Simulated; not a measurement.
Geometry relaxation, with input and output: BClF

System: BClF, multiplicity 2, SMILES F[B]Cl.
Method: UKS wB97X-V/def2-SVP.

Figures and captions count atoms from 1; the log counts them from 0 in places.

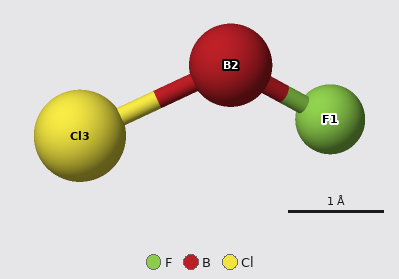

Figure 1. The input geometry (ball-and-stick view, seen at a tilt; atoms are numbered from 1 in the order of the input).

### The input
```yaml
crystal:
  periodic: [false, false, false]
  atoms:
    - { symbol: F, position_ang: [-0.348196, 1.267775, -0.060959] }
    - { symbol: B, position_ang: [0.408363, 0.241307, 0.25226] }
    - { symbol: Cl, position_ang: [-0.023677, -1.405923, -0.160501] }
magnetization:
  spin_polarized: true
  initial_magnetization: 1
basis:
  gaussian: { orbitals: def2-SVP }
hamiltonian:
  xc: { name: wB97X-V }
output:
  forces: true
relax:
  f_tol: 0.003
  max_steps: 120
```

Hardware: 1 thread of AMD EPYC (Zen 5), 32 GiB of memory available, shared host.

Launch command:
```bash
dft run input.yaml --threads 1 --pin off --max-ram 2560MiB --backend cpu --events-out ev --progress --plain --runs-dir out
```

### What the program printed
```
The last accepted step is kept in [file] (removed where the run ends without a failure and the disk answers)
Engine: dft, x86_64-unknown-linux-gnu
Functional definition: wB97X-V
  parameter omega = 0.3/bohr
  parameter cx = 0.167
  parameter cx1 = 0.603
  parameter cx2 = 1.194
  parameter css0 = 0.556
  parameter css1 = -0.257
  parameter cos0 = 1.219
  parameter cos1 = -1.850
  parameter b = 6.0
  parameter c = 0.01
  exchange = spin_sum(e_x_unif_sr(omega)*poly(b97_u_x, 1 - cx, cx1, cx2)) + cx*exact_x_sr(omega) + exact_x_lr(omega)
  correlation = spin_sum(e_c_pw_same_spin*poly(b97_u_same, css0, css1))
      + integral(e_c_pw_opposite_spin*poly(b97_u_opposite, cos0, cos1)) + vv10(b, c)
476 factors; integrals over basis functions are off by at most 2.5e-4 eV
127 factors; integrals over basis functions are off by at most 9.1e-7 eV
mean field evaluation 1: about -15905.1710 eV, gradient 1.8e1 eV
mean field evaluation 2: about -15905.3409 eV, gradient 2.0e1 eV
mean field evaluation 4: about -15906.5589 eV, gradient 8.2e-1 eV
mean field evaluation 8: about -15906.5957 eV, gradient 1.8e-2 eV
mean field evaluation 16: about -15906.5957 eV, gradient 3.4e-5 eV
mean field -15906.59569237 eV, -584.5566098166 hartree, gradient 3.4e-5 eV, S^2 0.751573; 0 other end points of the search recorded, 0 dependent functions left out
the calculation of the forces begins
reference -15906.59569215 eV, -584.5566098087 hartree; 16, 15 occupied and 30, 31 virtual orbitals, 476 factors
relax step   1: F+E_penalty+E_count = -15906.59569237 eV  Δ(F+E_penalty+E_count) = +0.000e0 eV  max|allowed force component| = 2.884e-1 eV/Å  Δτ_max = 0.0000 Å  (30 SCF iters, accepted)
these checks for a lower state are left out or cut short: starts, cluster_reference, orbital_swaps, neighbouring_geometries, increment
476 factors; integrals over basis functions are off by at most 2.5e-4 eV
127 factors; integrals over basis functions are off by at most 9.0e-7 eV
mean field -15906.59737343 eV, -584.5566715944 hartree, gradient 1.2e-5 eV, S^2 0.751561; 0 other end points of the search recorded, 0 dependent functions left out
the calculation of the forces begins
reference -15906.59737322 eV, -584.5566715867 hartree; 16, 15 occupied and 30, 31 virtual orbitals, 476 factors
relax step   2: F+E_penalty+E_count = -15906.59737343 eV  Δ(F+E_penalty+E_count) = -1.681e-3 eV  max|allowed force component| = 1.035e-1 eV/Å  Δτ_max = 0.0055 Å  (29 SCF iters, accepted)
these checks for a lower state are left out or cut short: starts, cluster_reference, orbital_swaps, neighbouring_geometries, increment
476 factors; integrals over basis functions are off by at most 2.5e-4 eV
127 factors; integrals over basis functions are off by at most 8.9e-7 eV
mean field evaluation 32: about -15906.5977 eV, gradient 1.8e-5 eV
mean field -15906.59768891 eV, -584.5566831882 hartree, gradient 1.8e-5 eV, S^2 0.751552; 0 other end points of the search recorded, 0 dependent functions left out
the calculation of the forces begins
reference -15906.59768870 eV, -584.5566831806 hartree; 16, 15 occupied and 30, 31 virtual orbitals, 476 factors
relax step   3: F+E_penalty+E_count = -15906.59768891 eV  Δ(F+E_penalty+E_count) = -3.155e-4 eV  max|allowed force component| = 1.057e-2 eV/Å  Δτ_max = 0.0030 Å  (29 SCF iters, accepted)
these checks for a lower state are left out or cut short: starts, cluster_reference, orbital_swaps, neighbouring_geometries, increment
476 factors; integrals over basis functions are off by at most 2.5e-4 eV
127 factors; integrals over basis functions are off by at most 8.9e-7 eV
mean field -15906.59769244 eV, -584.5566833180 hartree, gradient 3.8e-5 eV, S^2 0.751552; 0 other end points of the search recorded, 0 dependent functions left out
the calculation of the forces begins
reference -15906.59769224 eV, -584.5566833105 hartree; 16, 15 occupied and 30, 31 virtual orbitals, 476 factors
relax step   4: F+E_penalty+E_count = -15906.59769244 eV  Δ(F+E_penalty+E_count) = -3.534e-6 eV  max|allowed force component| = 2.699e-3 eV/Å  Δτ_max = 0.0003 Å  (23 SCF iters, accepted)
```

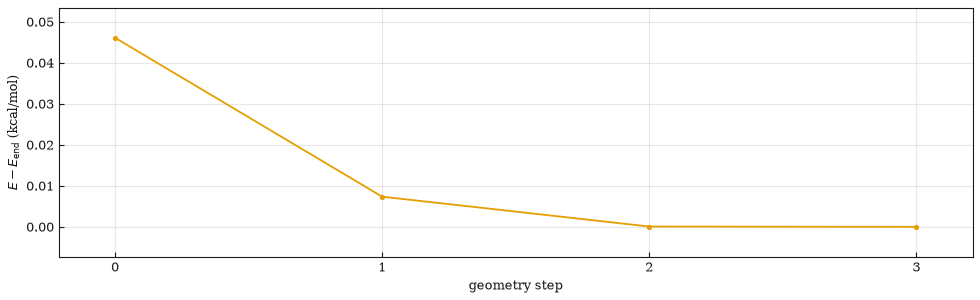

Figure 2. Progress of the relaxation, step by step (the first geometry is step 0 here and step 1 in the log). Over 3 geometry steps the energy falls by 0.05 kcal/mol. The largest force component goes from 0.29 to 0.0027 eV/Å. The largest moves after the best rigid fit, 0.008 Å, are those of F1 and Cl3. Largest moves by element: F 0.008 Å, Cl 0.008 Å. B stays in place. Distances before and after: B2–Cl3 1.752 → 1.745 Å, F1–B2 1.313 → 1.306 Å. (Atoms are counted from 1 in the order of the input.)

```
476 factors; integrals over basis functions are off by at most 2.5e-4 eV
127 factors; integrals over basis functions are off by at most 8.9e-7 eV
mean field -15906.59769244 eV, -584.5566833180 hartree, gradient 3.8e-5 eV, S^2 0.751552; 1 other end points of the search recorded, 0 dependent functions left out
the calculation of the forces begins
reference -15906.59769224 eV, -584.5566833105 hartree; 16, 15 occupied and 30, 31 virtual orbitals, 476 factors
Total energy: -15906.59769224 eV, -584.5566833105 hartree
Atom 0 at    -0.347296     1.259709    -0.061303 Å, force     0.000271     0.001687     0.000327 eV/Å
Atom 1 at     0.408515     0.241391     0.252354 Å, force    -0.001488    -0.002699    -0.001110 eV/Å
Atom 2 at    -0.024729    -1.397941    -0.160250 Å, force     0.001218     0.001011     0.000783 eV/Å
Dipole moment:    -0.002526    -0.008547    -0.002300 e Å
```

### Trajectory as extended XYZ (Å, eV, eV/Å), 4 frames, from step=1 to step=4
```
3
Properties=species:S:1:pos:R:3:forces:R:3 step=1 energy=-15906.59569
F    -0.3482    1.2678   -0.0610    0.1689  -0.2884   0.0637
B     0.4084    0.2413    0.2523   -0.1935   0.0912  -0.0980
Cl   -0.0237   -1.4059   -0.1605    0.0245   0.1972   0.0343
3
Properties=species:S:1:pos:R:3:forces:R:3 step=2 energy=-15906.59737
F    -0.3479    1.2623   -0.0614    0.0689  -0.1035   0.0275
B     0.4091    0.2418    0.2527   -0.0872   0.0156  -0.0468
Cl   -0.0247   -1.4009   -0.1606    0.0183   0.0878   0.0194
3
Properties=species:S:1:pos:R:3:forces:R:3 step=3 energy=-15906.59769
F    -0.3474    1.2595   -0.0614    0.0009   0.0047   0.0010
B     0.4087    0.2416    0.2525   -0.0053  -0.0106  -0.0040
Cl   -0.0249   -1.3979   -0.1603    0.0043   0.0059   0.0030
3
Properties=species:S:1:pos:R:3:forces:R:3 step=4 energy=-15906.59769
F    -0.3473    1.2597   -0.0613    0.0003   0.0017   0.0003
B     0.4085    0.2414    0.2524   -0.0015  -0.0027  -0.0011
Cl   -0.0247   -1.3979   -0.1603    0.0012   0.0010   0.0008
```

### Results in brief

```tsv
quantity	value
outcome	converged
total energy	−15906.5977 eV
mean-field energy	−15906.5977 eV
⟨S²⟩	0.752
largest force (length of the vector) at the end	0.003 eV/Å
wall time	7 s
peak memory	0.18 GiB
```
